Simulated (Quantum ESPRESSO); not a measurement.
# SrBrF and BaBrF: how the bands change down the column

SrBrF and BaBrF in single layers of one structure, both calculated in Quantum ESPRESSO with the PBE functional. They differ in one element alone, Sr and Ba, which stand in one column of the periodic table. Each panel has its zero at its own valence-band top.

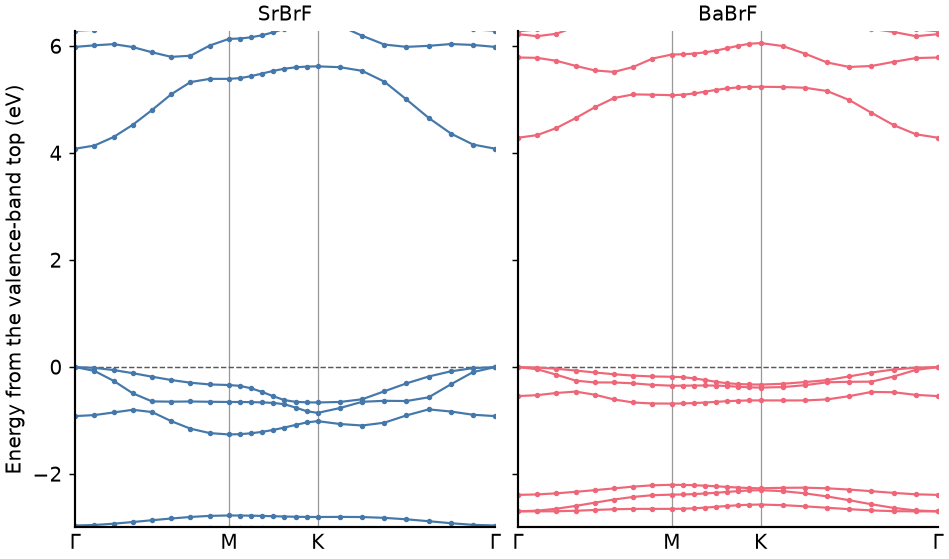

| compound | a (Å) | gap on the path (eV) | kind | valence top | conduction bottom |
| --- | --- | --- | --- | --- | --- |
| SrBrF | 4.14 | 4.08 | direct | Γ | Γ |
| BaBrF | 4.45 | 4.29 | direct | Γ | Γ |

From SrBrF to BaBrF the gap rises, from 4.08 to 4.29 eV. Both gaps are direct on this path. Spin–orbit coupling is left out, which matters most for the heaviest of them.

Wall times in the study that this comes from, which may hold more runs than are used here (Quantum ESPRESSO's pw.x, PBE, 3 atoms, cutoff 76 Ry), all on 4 MPI ranks of Arm Neoverse V1, shared host:

| run | formula | k-mesh | wall time |
| --- | --- | --- | --- |
| SCF | SrBrF | 9×9×1 | 26 s |
| bands at fixed density | SrBrF | – | 21 s |
| SCF | BaBrF | 9×9×1 | 31 s |
| bands at fixed density | BaBrF | – | 31 s |

Each time is that of one step. Some steps read the files of earlier runs, which need not all be listed here.

[This study's Quantum ESPRESSO runs used version 7.5.]
